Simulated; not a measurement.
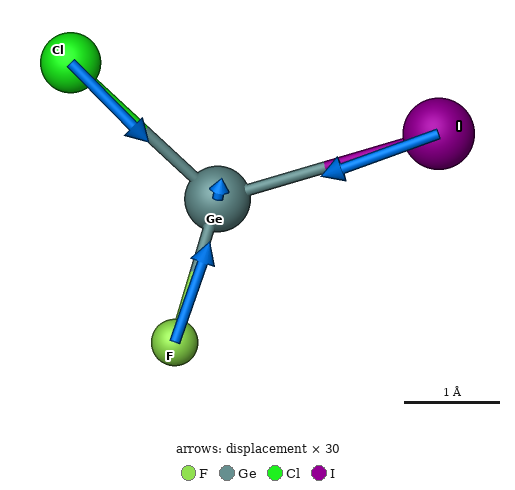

This is a relaxation of GeIClF (multiplicity 2). The starting structure is drawn; blue arrows show the displacements, 30 times their true length. The two geometries are superimposed by the best rigid fit.

The picture is a ball-and-stick view, seen face on.

The start comes from PBE-D4/def2-SVP.

Method: UKS PBE0-D4/def2-TZVP.

The input:
```yaml
crystal:
  periodic: [false, false, false]
  atoms:
    - {symbol: F, position_ang: [-1.732736, -0.204506, 0.128814]}
    - {symbol: Ge, position_ang: [-0.132171, 0.534992, 0.132012]}
    - {symbol: Cl, position_ang: [0.911821, -0.382340, 1.827214]}
    - {symbol: I, position_ang: [1.008586, -0.008347, -2.108239]}
basis:
  gaussian: {orbitals: def2-TZVP}
magnetization: {spin_polarized: true, initial_magnetization: 1}
hamiltonian: {xc: pbe0, dispersion: d4}
relax: {f_tol: 0.005, max_steps: 150}
```

Command:
```bash
dft run in.yaml --threads 4 --pin off --events-out ev --progress --plain --max-ram 10444MiB
```

Question: Describe the change and its energy.

Answer: Over 5 geometry steps the energy falls by 0.81 kcal/mol. The largest force component goes from 0.7 to 0.0039 eV/Å. The largest move after the best rigid fit is that of I4, 0.044 Å. By element the largest moves are I 0.044 Å, Cl 0.039 Å, F 0.038 Å, Ge 0.008 Å. Some distances before and after: Ge2–I4 2.572 → 2.525 Å, Ge2–Cl3 2.192 → 2.150 Å, F1–Ge2 1.763 → 1.735 Å. The run took 28 s on 4 threads of AMD EPYC 7B13, with other jobs on the host.
